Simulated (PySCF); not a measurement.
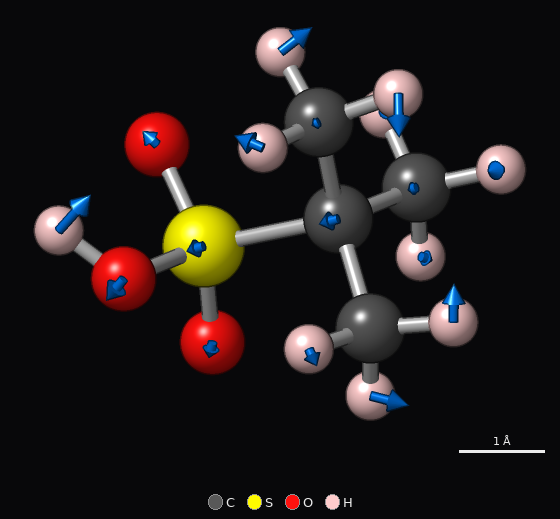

A relaxation of C$_{4}$H$_{10}$O$_{3}$S. The starting structure is drawn; blue arrows show the displacements, 5 times their true length. The two geometries are superimposed by the best rigid fit.

The picture is a ball-and-stick view, seen at a tilt.

The start comes from GFN2-xTB.

Level of theory: PySCF 2.14.0, density-fitted response routines, PBE0-D3(BJ)/def2-SVP geometry optimisation, gas phase. 

> Atoms of which element are displaced furthest, and by how much?

Hydrogen: up to 0.13 Å, against 0.07 Å for oxygen.

> What happened in the run?

The atom that moves furthest after the best rigid fit is an H atom (0.13 Å). By element the largest moves are H 0.13 Å, O 0.07 Å, C 0.05 Å, S 0.05 Å. Some distances before and after: O–S 1.435 → 1.458 Å, C–H 1.089 → 1.100 Å, C–C 1.517 → 1.528 Å, H–O 0.959 → 0.969 Å. Bond angles that change, for instance: O–S–O 118.1° → 121.4°, S–O–H 109.4° → 106.2°, C–C–S 105.6° → 107.8°. The energy falls by 0.119 eV in 8 geometry steps. The largest force component goes from 1.6 to 0.016 eV/Å. The run took of the order of 100 core-seconds on a shared host.
